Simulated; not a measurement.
Run report: CH₉NSi, molecular dynamics (part 1 of 3)

System: CH₉NSi.
Method: RKS PBE-D4/6-31G*.

It belongs to a series of runs on one base structure; here: dynamics from the highest image of the converged band. Figures and captions count atoms from 1; the log counts them from 0 in places.

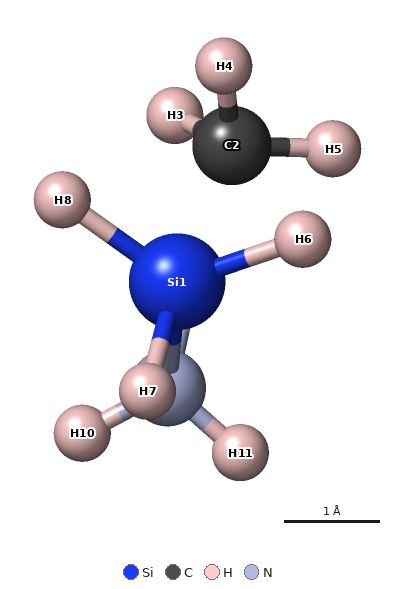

Fig. 1: The starting structure (ball-and-stick view, seen at an oblique angle; atoms are numbered from 1 in the order of the input). Bond lengths as drawn: C–H 1.10 to 1.11 Å, H–N 1.03 to 1.19 Å, H–Si 1.50 to 1.53 Å and N–Si 1.92 Å.

Input file
```yaml
crystal:
  periodic: [false, false, false]
  atoms:
    - { symbol: Si, position_ang: [-0.340129, 0.109069, -0.000649] }
    - { symbol: C, position_ang: [-0.019074, -0.27153, 2.314025] }
    - { symbol: H, position_ang: [-0.558333, -0.955561, 3.003145] }
    - { symbol: H, position_ang: [0.901094, -0.817065, 2.039334] }
    - { symbol: H, position_ang: [0.30336, 0.609724, 2.901148] }
    - { symbol: H, position_ang: [0.903853, 0.936196, 0.142589] }
    - { symbol: H, position_ang: [-0.780903, 0.532835, -1.406281] }
    - { symbol: H, position_ang: [-0.225654, -1.373493, -0.174202] }
    - { symbol: "N", position_ang: [-1.996007, 0.654182, 0.81052] }
    - { symbol: H, position_ang: [-2.850842, 0.195774, 0.463655] }
    - { symbol: H, position_ang: [-2.146166, 1.671686, 0.838061] }
    - { symbol: H, position_ang: [-1.385098, 0.221682, 1.732557] }
basis:
  gaussian: { orbitals: "6-31G*" }
hamiltonian:
  xc: pbe
  dispersion: d4
md:
  timestep: 0.5
  n_steps: 200
  ensemble: nve
  temperature: 300.0
  initial_velocities: maxwell_boltzmann
  seed: 10685
```

Run on 1 thread of Intel Xeon @ 2.60GHz (Ice Lake), 24 GiB of memory available, shared host.

Command:
```bash
dft run input.yaml --threads 1 --pin off --max-ram 2048MiB --backend cpu --events-out ev --progress --plain --runs-dir out
```

Log
```
Engine: dft, x86_64-unknown-linux-gnu
Functional definition: PBE
  parameter kappa = 0.804
  parameter beta = 0.06672455060314922
  exchange = pbe_x(kappa = kappa, mu = beta*pi^2/3)
  correlation = pbe_c(beta = beta)
965 factors; their error is unknown
mean field evaluation 1: about -10530.8214 eV, gradient 6.7e1 eV
mean field evaluation 2: about -10512.1207 eV, gradient 1.0e2 eV
mean field evaluation 4: about -10540.6452 eV, gradient 3.8e0 eV
mean field evaluation 8: about -10540.6237 eV, gradient 2.2e-1 eV
mean field evaluation 16: about -10540.6238 eV, gradient 2.3e-5 eV
mean field -10540.62383396 eV, -387.3607812066 hartree, gradient 2.3e-5 eV, S^2 0.000000; 0 other end points of the search recorded, 0 dependent functions left out
the calculation of the forces begins
reference -10540.62386451 eV, -387.3607823291 hartree; 18, 18 occupied and 49, 49 virtual orbitals, 965 factors
md step     0: t =     0.00 fs  T =   300.0 K  F+E_penalty+E_count = -10540.82225211 eV  E_kin = 0.387780 eV  conserved = -10540.43447211 eV  (25 SCF iters)
these checks for a lower state are left out or cut short: starts, cluster_reference, orbital_swaps, neighbouring_geometries, increment
965 factors; their error is unknown
mean field -10540.61490357 eV, -387.3604530209 hartree, gradient 1.2e-5 eV, S^2 0.000000; 0 other end points of the search recorded, 0 dependent functions left out
the calculation of the forces begins
reference -10540.61493411 eV, -387.3604541430 hartree; 18, 18 occupied and 49, 49 virtual orbitals, 965 factors
md step     1: t =     0.50 fs  T =   293.2 K  F+E_penalty+E_count = -10540.81329517 eV  E_kin = 0.378958 eV  conserved = -10540.43433685 eV  (30 SCF iters, 3 dispersion substeps)
[... from here on the SCF iterations and repeated set-up lines of each step are left out, up to the last step ...]
md step     2: t =     1.00 fs  T =   274.4 K  F+E_penalty+E_count = -10540.78864325 eV  E_kin = 0.354648 eV  conserved = -10540.43399495 eV  (29 SCF iters, 3 dispersion substeps)
md step     3: t =     1.50 fs  T =   247.6 K  F+E_penalty+E_count = -10540.75360381 eV  E_kin = 0.320049 eV  conserved = -10540.43355454 eV  (30 SCF iters, 3 dispersion substeps)
md step     4: t =     2.00 fs  T =   218.1 K  F+E_penalty+E_count = -10540.71503980 eV  E_kin = 0.281891 eV  conserved = -10540.43314897 eV  (29 SCF iters, 3 dispersion substeps)
md step     5: t =     2.50 fs  T =   190.6 K  F+E_penalty+E_count = -10540.67929635 eV  E_kin = 0.246409 eV  conserved = -10540.43288720 eV  (28 SCF iters, 3 dispersion substeps)
md step     6: t =     3.00 fs  T =   168.4 K  F+E_penalty+E_count = -10540.65050684 eV  E_kin = 0.217693 eV  conserved = -10540.43281358 eV  (29 SCF iters, 3 dispersion substeps)
md step     7: t =     3.50 fs  T =   152.4 K  F+E_penalty+E_count = -10540.62989302 eV  E_kin = 0.196994 eV  conserved = -10540.43289856 eV  (29 SCF iters, 3 dispersion substeps)
md step     8: t =     4.00 fs  T =   141.7 K  F+E_penalty+E_count = -10540.61620271 eV  E_kin = 0.183140 eV  conserved = -10540.43306244 eV  (28 SCF iters, 3 dispersion substeps)
md step     9: t =     4.50 fs  T =   134.4 K  F+E_penalty+E_count = -10540.60693795 eV  E_kin = 0.173725 eV  conserved = -10540.43321300 eV  (29 SCF iters, 3 dispersion substeps)
md step    10: t =     5.00 fs  T =   128.8 K  F+E_penalty+E_count = -10540.59979643 eV  E_kin = 0.166518 eV  conserved = -10540.43327805 eV  (29 SCF iters, 3 dispersion substeps)
md step    11: t =     5.50 fs  T =   124.2 K  F+E_penalty+E_count = -10540.59379983 eV  E_kin = 0.160572 eV  conserved = -10540.43322833 eV  (28 SCF iters, 3 dispersion substeps)
md step    12: t =     6.00 fs  T =   121.2 K  F+E_penalty+E_count = -10540.58974209 eV  E_kin = 0.156653 eV  conserved = -10540.43308867 eV  (28 SCF iters, 3 dispersion substeps)
md step    13: t =     6.50 fs  T =   121.3 K  F+E_penalty+E_count = -10540.58978226 eV  E_kin = 0.156849 eV  conserved = -10540.43293350 eV  (28 SCF iters, 3 dispersion substeps)
md step    14: t =     7.00 fs  T =   126.4 K  F+E_penalty+E_count = -10540.59627889 eV  E_kin = 0.163422 eV  conserved = -10540.43285677 eV  (28 SCF iters, 3 dispersion substeps)
md step    15: t =     7.50 fs  T =   137.3 K  F+E_penalty+E_count = -10540.61034790 eV  E_kin = 0.177426 eV  conserved = -10540.43292218 eV  (28 SCF iters, 3 dispersion substeps)
md step    16: t =     8.00 fs  T =   153.0 K  F+E_penalty+E_count = -10540.63090176 eV  E_kin = 0.197779 eV  conserved = -10540.43312267 eV  (28 SCF iters, 3 dispersion substeps)
md step    17: t =     8.50 fs  T =   171.3 K  F+E_penalty+E_count = -10540.65477264 eV  E_kin = 0.221393 eV  conserved = -10540.43337919 eV  (27 SCF iters, 3 dispersion substeps)
md step    18: t =     9.00 fs  T =   189.0 K  F+E_penalty+E_count = -10540.67792886 eV  E_kin = 0.244348 eV  conserved = -10540.43358071 eV  (28 SCF iters, 3 dispersion substeps)
md step    19: t =     9.50 fs  T =   203.9 K  F+E_penalty+E_count = -10540.69718595 eV  E_kin = 0.263548 eV  conserved = -10540.43363773 eV  (28 SCF iters, 3 dispersion substeps)
md step    20: t =    10.00 fs  T =   215.1 K  F+E_penalty+E_count = -10540.71161573 eV  E_kin = 0.278101 eV  conserved = -10540.43351487 eV  (28 SCF iters, 3 dispersion substeps)
md step    21: t =    10.50 fs  T =   224.3 K  F+E_penalty+E_count = -10540.72311048 eV  E_kin = 0.289869 eV  conserved = -10540.43324182 eV  (28 SCF iters, 3 dispersion substeps)
md step    22: t =    11.00 fs  T =   234.4 K  F+E_penalty+E_count = -10540.73594226 eV  E_kin = 0.303043 eV  conserved = -10540.43289887 eV  (28 SCF iters, 3 dispersion substeps)
md step    23: t =    11.50 fs  T =   249.8 K  F+E_penalty+E_count = -10540.75553042 eV  E_kin = 0.322943 eV  conserved = -10540.43258747 eV  (28 SCF iters, 3 dispersion substeps)
md step    24: t =    12.00 fs  T =   274.2 K  F+E_penalty+E_count = -10540.78688329 eV  E_kin = 0.354488 eV  conserved = -10540.43239512 eV  (28 SCF iters, 3 dispersion substeps)
md step    25: t =    12.50 fs  T =   310.1 K  F+E_penalty+E_count = -10540.83325265 eV  E_kin = 0.400876 eV  conserved = -10540.43237685 eV  (28 SCF iters, 3 dispersion substeps)
md step    26: t =    13.00 fs  T =   358.0 K  F+E_penalty+E_count = -10540.89531030 eV  E_kin = 0.462749 eV  conserved = -10540.43256115 eV  (28 SCF iters, 3 dispersion substeps)
md step    27: t =    13.50 fs  T =   416.0 K  F+E_penalty+E_count = -10540.97076313 eV  E_kin = 0.537786 eV  conserved = -10540.43297722 eV  (28 SCF iters, 3 dispersion substeps)
md step    28: t =    14.00 fs  T =   479.9 K  F+E_penalty+E_count = -10541.05404649 eV  E_kin = 0.620376 eV  conserved = -10540.43367011 eV  (28 SCF iters, 3 dispersion substeps)
md step    29: t =    14.50 fs  T =   542.5 K  F+E_penalty+E_count = -10541.13589059 eV  E_kin = 0.701215 eV  conserved = -10540.43467516 eV  (28 SCF iters, 3 dispersion substeps)
md step    30: t =    15.00 fs  T =   593.6 K  F+E_penalty+E_count = -10541.20315673 eV  E_kin = 0.767234 eV  conserved = -10540.43592322 eV  (27 SCF iters, 3 dispersion substeps)
md step    31: t =    15.50 fs  T =   621.4 K  F+E_penalty+E_count = -10541.24034012 eV  E_kin = 0.803269 eV  conserved = -10540.43707160 eV  (28 SCF iters, 3 dispersion substeps)
md step    32: t =    16.00 fs  T =   617.1 K  F+E_penalty+E_count = -10541.23505185 eV  E_kin = 0.797665 eV  conserved = -10540.43738690 eV  (28 SCF iters, 3 dispersion substeps)
md step    33: t =    16.50 fs  T =   582.3 K  F+E_penalty+E_count = -10541.18866680 eV  E_kin = 0.752632 eV  conserved = -10540.43603460 eV  (28 SCF iters, 3 dispersion substeps)
md step    34: t =    17.00 fs  T =   536.8 K  F+E_penalty+E_count = -10541.12701018 eV  E_kin = 0.693886 eV  conserved = -10540.43312421 eV  (29 SCF iters, 3 dispersion substeps)
md step    35: t =    17.50 fs  T =   515.1 K  F+E_penalty+E_count = -10541.09635354 eV  E_kin = 0.665758 eV  conserved = -10540.43059553 eV  (29 SCF iters, 3 dispersion substeps)
md step    36: t =    18.00 fs  T =   544.4 K  F+E_penalty+E_count = -10541.13450742 eV  E_kin = 0.703670 eV  conserved = -10540.43083786 eV  (29 SCF iters, 3 dispersion substeps)
md step    37: t =    18.50 fs  T =   622.0 K  F+E_penalty+E_count = -10541.23782131 eV  E_kin = 0.804046 eV  conserved = -10540.43377534 eV  (27 SCF iters, 3 dispersion substeps)
md step    38: t =    19.00 fs  T =   716.1 K  F+E_penalty+E_count = -10541.36251174 eV  E_kin = 0.925633 eV  conserved = -10540.43687853 eV  (28 SCF iters, 3 dispersion substeps)
md step    39: t =    19.50 fs  T =   790.6 K  F+E_penalty+E_count = -10541.46007114 eV  E_kin = 1.021936 eV  conserved = -10540.43813516 eV  (28 SCF iters, 3 dispersion substeps)
md step    40: t =    20.00 fs  T =   827.7 K  F+E_penalty+E_count = -10541.50739721 eV  E_kin = 1.069901 eV  conserved = -10540.43749587 eV  (28 SCF iters, 3 dispersion substeps)
md step    41: t =    20.50 fs  T =   830.8 K  F+E_penalty+E_count = -10541.50989165 eV  E_kin = 1.073944 eV  conserved = -10540.43594797 eV  (28 SCF iters, 3 dispersion substeps)
md step    42: t =    21.00 fs  T =   815.3 K  F+E_penalty+E_count = -10541.48819352 eV  E_kin = 1.053796 eV  conserved = -10540.43439767 eV  (28 SCF iters, 3 dispersion substeps)
md step    43: t =    21.50 fs  T =   797.9 K  F+E_penalty+E_count = -10541.46460505 eV  E_kin = 1.031311 eV  conserved = -10540.43329393 eV  (28 SCF iters, 3 dispersion substeps)
md step    44: t =    22.00 fs  T =   791.4 K  F+E_penalty+E_count = -10541.45569991 eV  E_kin = 1.022987 eV  conserved = -10540.43271277 eV  (28 SCF iters, 3 dispersion substeps)
md step    45: t =    22.50 fs  T =   803.0 K  F+E_penalty+E_count = -10541.47055623 eV  E_kin = 1.038017 eV  conserved = -10540.43253893 eV  (28 SCF iters, 3 dispersion substeps)
md step    46: t =    23.00 fs  T =   835.1 K  F+E_penalty+E_count = -10541.51210161 eV  E_kin = 1.079489 eV  conserved = -10540.43261264 eV  (28 SCF iters, 3 dispersion substeps)
md step    47: t =    23.50 fs  T =   887.0 K  F+E_penalty+E_count = -10541.57934407 eV  E_kin = 1.146521 eV  conserved = -10540.43282336 eV  (28 SCF iters, 3 dispersion substeps)
md step    48: t =    24.00 fs  T =   956.1 K  F+E_penalty+E_count = -10541.66900028 eV  E_kin = 1.235845 eV  conserved = -10540.43315489 eV  (28 SCF iters, 3 dispersion substeps)
md step    49: t =    24.50 fs  T =  1038.3 K  F+E_penalty+E_count = -10541.77579472 eV  E_kin = 1.342113 eV  conserved = -10540.43368171 eV  (28 SCF iters, 3 dispersion substeps)
md step    50: t =    25.00 fs  T =  1127.2 K  F+E_penalty+E_count = -10541.89147436 eV  E_kin = 1.456958 eV  conserved = -10540.43451605 eV  (27 SCF iters, 3 dispersion substeps)
md step    51: t =    25.50 fs  T =  1212.8 K  F+E_penalty+E_count = -10542.00337349 eV  E_kin = 1.567675 eV  conserved = -10540.43569865 eV  (28 SCF iters, 3 dispersion substeps)
md step    52: t =    26.00 fs  T =  1282.1 K  F+E_penalty+E_count = -10542.09422139 eV  E_kin = 1.657191 eV  conserved = -10540.43703085 eV  (28 SCF iters, 3 dispersion substeps)
md step    53: t =    26.50 fs  T =  1321.2 K  F+E_penalty+E_count = -10542.14564457 eV  E_kin = 1.707728 eV  conserved = -10540.43791687 eV  (27 SCF iters, 3 dispersion substeps)
md step    54: t =    27.00 fs  T =  1322.8 K  F+E_penalty+E_count = -10542.14729287 eV  E_kin = 1.709811 eV  conserved = -10540.43748158 eV  (28 SCF iters, 3 dispersion substeps)
md step    55: t =    27.50 fs  T =  1294.9 K  F+E_penalty+E_count = -10542.10910190 eV  E_kin = 1.673797 eV  conserved = -10540.43530525 eV  (28 SCF iters, 3 dispersion substeps)
md step    56: t =    28.00 fs  T =  1263.6 K  F+E_penalty+E_count = -10542.06572659 eV  E_kin = 1.633279 eV  conserved = -10540.43244805 eV  (28 SCF iters, 3 dispersion substeps)
md step    57: t =    28.50 fs  T =  1260.0 K  F+E_penalty+E_count = -10542.05984179 eV  E_kin = 1.628683 eV  conserved = -10540.43115849 eV  (27 SCF iters, 3 dispersion substeps)
md step    58: t =    29.00 fs  T =  1298.0 K  F+E_penalty+E_count = -10542.11033452 eV  E_kin = 1.677793 eV  conserved = -10540.43254185 eV  (28 SCF iters, 3 dispersion substeps)
md step    59: t =    29.50 fs  T =  1363.1 K  F+E_penalty+E_count = -10542.19714137 eV  E_kin = 1.761959 eV  conserved = -10540.43518278 eV  (28 SCF iters, 3 dispersion substeps)
md step    60: t =    30.00 fs  T =  1426.3 K  F+E_penalty+E_count = -10542.28055798 eV  E_kin = 1.843592 eV  conserved = -10540.43696622 eV  (28 SCF iters, 3 dispersion substeps)
md step    61: t =    30.50 fs  T =  1465.4 K  F+E_penalty+E_count = -10542.33139021 eV  E_kin = 1.894228 eV  conserved = -10540.43716230 eV  (28 SCF iters, 3 dispersion substeps)
md step    62: t =    31.00 fs  T =  1475.2 K  F+E_penalty+E_count = -10542.34314091 eV  E_kin = 1.906813 eV  conserved = -10540.43632784 eV  (28 SCF iters, 3 dispersion substeps)
md step    63: t =    31.50 fs  T =  1462.3 K  F+E_penalty+E_count = -10542.32545510 eV  E_kin = 1.890202 eV  conserved = -10540.43525276 eV  (28 SCF iters, 3 dispersion substeps)
md step    64: t =    32.00 fs  T =  1437.8 K  F+E_penalty+E_count = -10542.29291359 eV  E_kin = 1.858536 eV  conserved = -10540.43437801 eV  (28 SCF iters, 3 dispersion substeps)
md step    65: t =    32.50 fs  T =  1411.4 K  F+E_penalty+E_count = -10542.25813507 eV  E_kin = 1.824349 eV  conserved = -10540.43378615 eV  (28 SCF iters, 3 dispersion substeps)
md step    66: t =    33.00 fs  T =  1389.9 K  F+E_penalty+E_count = -10542.23003393 eV  E_kin = 1.796647 eV  conserved = -10540.43338731 eV  (28 SCF iters, 3 dispersion substeps)
md step    67: t =    33.50 fs  T =  1378.4 K  F+E_penalty+E_count = -10542.21481827 eV  E_kin = 1.781750 eV  conserved = -10540.43306851 eV  (28 SCF iters, 3 dispersion substeps)
md step    68: t =    34.00 fs  T =  1380.7 K  F+E_penalty+E_count = -10542.21749226 eV  E_kin = 1.784715 eV  conserved = -10540.43277695 eV  (28 SCF iters, 3 dispersion substeps)
md step    69: t =    34.50 fs  T =  1400.3 K  F+E_penalty+E_count = -10542.24256541 eV  E_kin = 1.810014 eV  conserved = -10540.43255134 eV  (28 SCF iters, 3 dispersion substeps)
md step    70: t =    35.00 fs  T =  1439.7 K  F+E_penalty+E_count = -10542.29341357 eV  E_kin = 1.860892 eV  conserved = -10540.43252116 eV  (28 SCF iters, 3 dispersion substeps)
md step    71: t =    35.50 fs  T =  1498.9 K  F+E_penalty+E_count = -10542.37029494 eV  E_kin = 1.937425 eV  conserved = -10540.43287007 eV  (28 SCF iters, 3 dispersion substeps)
md step    72: t =    36.00 fs  T =  1573.5 K  F+E_penalty+E_count = -10542.46763713 eV  E_kin = 2.033877 eV  conserved = -10540.43376046 eV  (28 SCF iters, 3 dispersion substeps)
md step    73: t =    36.50 fs  T =  1653.0 K  F+E_penalty+E_count = -10542.57182786 eV  E_kin = 2.136609 eV  conserved = -10540.43521882 eV  (28 SCF iters, 3 dispersion substeps)
md step    74: t =    37.00 fs  T =  1720.8 K  F+E_penalty+E_count = -10542.66127960 eV  E_kin = 2.224287 eV  conserved = -10540.43699250 eV  (28 SCF iters, 3 dispersion substeps)
md step    75: t =    37.50 fs  T =  1758.1 K  F+E_penalty+E_count = -10542.71088604 eV  E_kin = 2.272472 eV  conserved = -10540.43841377 eV  (28 SCF iters, 3 dispersion substeps)
md step    76: t =    38.00 fs  T =  1751.6 K  F+E_penalty+E_count = -10542.70253601 eV  E_kin = 2.264073 eV  conserved = -10540.43846305 eV  (28 SCF iters, 3 dispersion substeps)
md step    77: t =    38.50 fs  T =  1704.7 K  F+E_penalty+E_count = -10542.63992135 eV  E_kin = 2.203514 eV  conserved = -10540.43640738 eV  (27 SCF iters, 3 dispersion substeps)
md step    78: t =    39.00 fs  T =  1643.7 K  F+E_penalty+E_count = -10542.55757779 eV  E_kin = 2.124595 eV  conserved = -10540.43298313 eV  (28 SCF iters, 3 dispersion substeps)
md step    79: t =    39.50 fs  T =  1607.1 K  F+E_penalty+E_count = -10542.50803413 eV  E_kin = 2.077384 eV  conserved = -10540.43065058 eV  (27 SCF iters, 3 dispersion substeps)
md step    80: t =    40.00 fs  T =  1620.5 K  F+E_penalty+E_count = -10542.52603760 eV  E_kin = 2.094688 eV  conserved = -10540.43134973 eV  (27 SCF iters, 3 dispersion substeps)
md step    81: t =    40.50 fs  T =  1676.7 K  F+E_penalty+E_count = -10542.60148230 eV  E_kin = 2.167281 eV  conserved = -10540.43420165 eV  (28 SCF iters, 3 dispersion substeps)
md step    82: t =    41.00 fs  T =  1744.2 K  F+E_penalty+E_count = -10542.69129142 eV  E_kin = 2.254533 eV  conserved = -10540.43675876 eV  (28 SCF iters, 3 dispersion substeps)
md step    83: t =    41.50 fs  T =  1792.1 K  F+E_penalty+E_count = -10542.75415267 eV  E_kin = 2.316489 eV  conserved = -10540.43766403 eV  (28 SCF iters, 3 dispersion substeps)
md step    84: t =    42.00 fs  T =  1806.3 K  F+E_penalty+E_count = -10542.77194154 eV  E_kin = 2.334798 eV  conserved = -10540.43714357 eV  (28 SCF iters, 3 dispersion substeps)
md step    85: t =    42.50 fs  T =  1789.1 K  F+E_penalty+E_count = -10542.74857053 eV  E_kin = 2.312592 eV  conserved = -10540.43597863 eV  (28 SCF iters, 3 dispersion substeps)
md step    86: t =    43.00 fs  T =  1751.9 K  F+E_penalty+E_count = -10542.69929990 eV  E_kin = 2.264545 eV  conserved = -10540.43475471 eV  (29 SCF iters, 3 dispersion substeps)
md step    87: t =    43.50 fs  T =  1708.2 K  F+E_penalty+E_count = -10542.64176275 eV  E_kin = 2.208031 eV  conserved = -10540.43373191 eV  (28 SCF iters, 3 dispersion substeps)
md step    88: t =    44.00 fs  T =  1669.9 K  F+E_penalty+E_count = -10542.59146557 eV  E_kin = 2.158497 eV  conserved = -10540.43296893 eV  (29 SCF iters, 3 dispersion substeps)
md step    89: t =    44.50 fs  T =  1646.2 K  F+E_penalty+E_count = -10542.56035698 eV  E_kin = 2.127897 eV  conserved = -10540.43245963 eV  (29 SCF iters, 3 dispersion substeps)
md step    90: t =    45.00 fs  T =  1643.4 K  F+E_penalty+E_count = -10542.55653308 eV  E_kin = 2.124318 eV  conserved = -10540.43221538 eV  (29 SCF iters, 3 dispersion substeps)
md step    91: t =    45.50 fs  T =  1664.5 K  F+E_penalty+E_count = -10542.58386122 eV  E_kin = 2.151580 eV  conserved = -10540.43228162 eV  (28 SCF iters, 3 dispersion substeps)
md step    92: t =    46.00 fs  T =  1708.6 K  F+E_penalty+E_count = -10542.64123737 eV  E_kin = 2.208532 eV  conserved = -10540.43270549 eV  (29 SCF iters, 3 dispersion substeps)
md step    93: t =    46.50 fs  T =  1770.4 K  F+E_penalty+E_count = -10542.72190741 eV  E_kin = 2.288412 eV  conserved = -10540.43349505 eV  (28 SCF iters, 3 dispersion substeps)
md step    94: t =    47.00 fs  T =  1840.4 K  F+E_penalty+E_count = -10542.81346178 eV  E_kin = 2.378864 eV  conserved = -10540.43459812 eV  (28 SCF iters, 3 dispersion substeps)
md step    95: t =    47.50 fs  T =  1905.4 K  F+E_penalty+E_count = -10542.89885177 eV  E_kin = 2.462958 eV  conserved = -10540.43589399 eV  (29 SCF iters, 3 dispersion substeps)
md step    96: t =    48.00 fs  T =  1950.7 K  F+E_penalty+E_count = -10542.95859465 eV  E_kin = 2.521438 eV  conserved = -10540.43715694 eV  (29 SCF iters, 3 dispersion substeps)
md step    97: t =    48.50 fs  T =  1962.5 K  F+E_penalty+E_count = -10542.97467446 eV  E_kin = 2.536695 eV  conserved = -10540.43797965 eV  (27 SCF iters, 3 dispersion substeps)
md step    98: t =    49.00 fs  T =  1933.5 K  F+E_penalty+E_count = -10542.93703185 eV  E_kin = 2.499263 eV  conserved = -10540.43776932 eV  (29 SCF iters, 3 dispersion substeps)
md step    99: t =    49.50 fs  T =  1869.2 K  F+E_penalty+E_count = -10542.85218365 eV  E_kin = 2.416114 eV  conserved = -10540.43607012 eV  (28 SCF iters, 3 dispersion substeps)
md step   100: t =    50.00 fs  T =  1791.3 K  F+E_penalty+E_count = -10542.74872517 eV  E_kin = 2.315421 eV  conserved = -10540.43330458 eV  (28 SCF iters, 3 dispersion substeps)
md step   101: t =    50.50 fs  T =  1731.6 K  F+E_penalty+E_count = -10542.66947389 eV  E_kin = 2.238328 eV  conserved = -10540.43114635 eV  (28 SCF iters, 3 dispersion substeps)
```

The PBE-D4/6-31G* dynamics run behind this (12 atoms in its input) needed 5.4 min (wall time) on one thread of Intel Xeon at 2.6 GHz (Ice Lake). The machine was shared with other jobs. The program was a development build.
